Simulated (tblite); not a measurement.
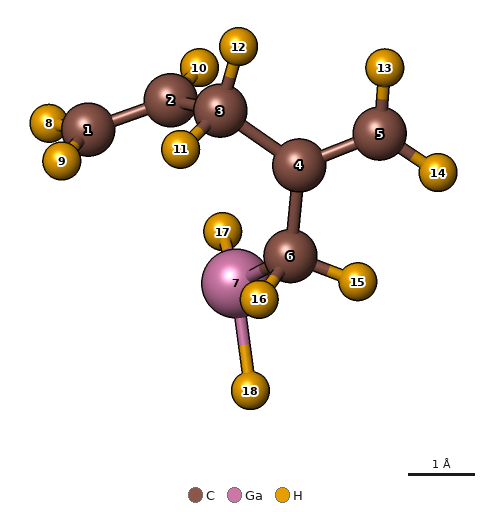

This is the input geometry for a relaxation of C6H11Ga. A ball-and-stick model, seen at a tilt.

All numbers below come from GFN2-xTB geometry optimisation, gas phase (tblite).

```xyz
18

C     1.7530   -1.0459   -1.3752
C     1.0125   -1.2234   -0.2693
C     1.1480   -0.1987    0.8056
C    -0.2078    0.4061    1.0320
C    -0.7893    0.3280    2.2413
C    -0.9473    1.0943   -0.0797
Ga   -1.4412    0.2860   -1.6838
H     1.7028   -1.7607   -2.1815
H     2.3885   -0.1644   -1.4569
H     0.3625   -2.1116   -0.1508
H     1.7814    0.6270    0.4325
H     1.5579   -0.6403    1.7339
H    -0.2416   -0.1762    3.0316
H    -1.7782    0.7623    2.4252
H    -1.9182    1.4356    0.3435
H    -0.4051    2.0194   -0.3779
H    -1.7278   -1.1380   -2.0289
H    -2.2590    1.5067   -2.4533
```

**What does the optimiser find from here?**

H18 moves most after the best rigid fit: 1.76 Å. By element the largest moves are H 1.76 Å, C 0.61 Å, Ga 0.42 Å. Some distances before and after: C1–Ga7 3.474 → 2.493 Å, C2–Ga7 3.209 → 2.686 Å, C6–Ga7 1.863 → 2.040 Å, Ga7–H18 1.659 → 1.568 Å. Bond angles that change, for instance: C6–Ga7–H18 102.2° → 123.5°, C4–C6–Ga7 124.7° → 105.1°, C6–Ga7–H17 131.6° → 120.3°. Among other motions, groups turn about C6–Ga7 by about 30°. Over 120 geometry steps the energy falls by 21.5 kcal/mol.

Step by step:

```
step  E − E(0), kcal/mol
   0                0.00
   1               -4.57
   2               -7.02
   3               -8.08
   4               -9.31
   5              -10.24
   6              -11.08
   7              -11.74
   8              -12.25
   9              -12.61
  10              -12.93
  16              -14.39
  22              -15.18
  27              -15.75
  33              -16.32
  39              -17.13
  45              -18.76
  51              -20.06
  56              -20.72
  62              -21.20
  68              -21.33
  74              -21.39
  79              -21.42
  85              -21.45
  91              -21.46
  97              -21.47
 103              -21.48
 108              -21.49
 114              -21.50
 120              -21.50
```

Final geometry:

```xyz
18

C     1.2318   -0.8025   -1.5719
C     0.9783   -1.0534   -0.2814
C     1.1455   -0.0572    0.8147
C    -0.2456    0.4648    1.1260
C    -0.8981    0.0806    2.2160
C    -0.8301    1.3331    0.0647
Ga   -1.0905    0.1049   -1.5435
H     1.1125   -1.5667   -2.3304
H     1.7401    0.1053   -1.8762
H     0.5542   -2.0074    0.0157
H     1.7888    0.7646    0.4904
H     1.5741   -0.5307    1.6989
H    -0.4583   -0.5802    2.9448
H    -1.8912    0.4376    2.4313
H    -1.7522    1.7979    0.4258
H    -0.1326    2.1414   -0.1952
H    -1.9465   -1.1950   -1.4133
H    -0.8889    0.5690   -3.0279
```

The end point in the same view:

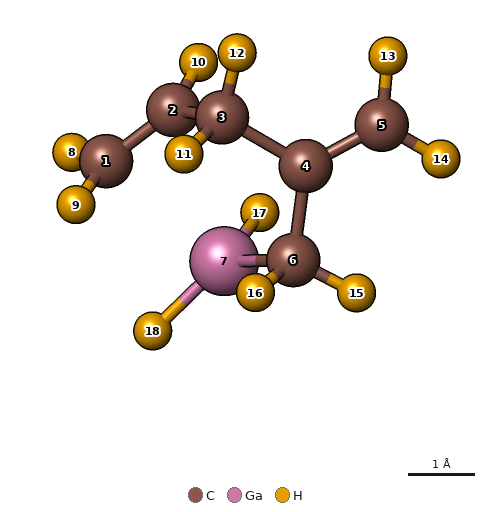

Timing: the GFN2-xTB geometry optimisation behind this (18 atoms in its input) took 4.1 s (wall time) on one thread of Intel Xeon at 2.5 GHz, with a peak memory of 0.18 GiB. The host was shared, so the time is rough.
